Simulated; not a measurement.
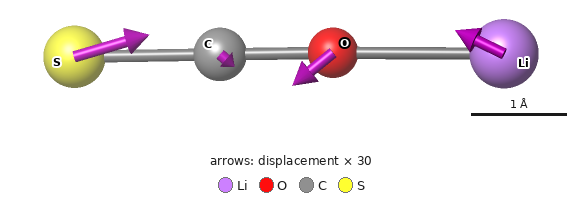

This is a relaxation of LiCSO (charge +1). The starting structure is drawn; purple arrows show the displacements, 30 times their true length. The two geometries are superimposed by the best rigid fit.

Style: ball-and-stick. Shown face on.

Method: RKS PBE0-D4/def2-TZVP. (force threshold 0.005 eV/Å; at most 200 steps)

**Which element moves most?**

Sulfur: up to 0.028 Å, against 0.019 Å for lithium.

**What did the optimiser do to the structure, and how much energy did it gain?**

The energy falls by 0.033 eV in 4 geometry steps. The largest force component goes from 1.8 to 0.0019 eV/Å. The largest move after the best rigid fit is that of the S atom, 0.028 Å. By element the largest moves are S 0.028 Å, Li 0.019 Å, O 0.018 Å, C 0.007 Å. Among the contacts that change: C–S 1.546 → 1.524 Å, C–O 1.198 → 1.178 Å.

Cost: the PBE0-D4/def2-TZVP relaxation behind this (4 atoms in its input) took 7 s on 2 threads of Arm Neoverse V2. The command was `dft run in.yaml --threads 2 --pin off --events-out ev --progress --plain --max-ram 5222MiB`. The host was shared, so the time is rough. The program was a development build.
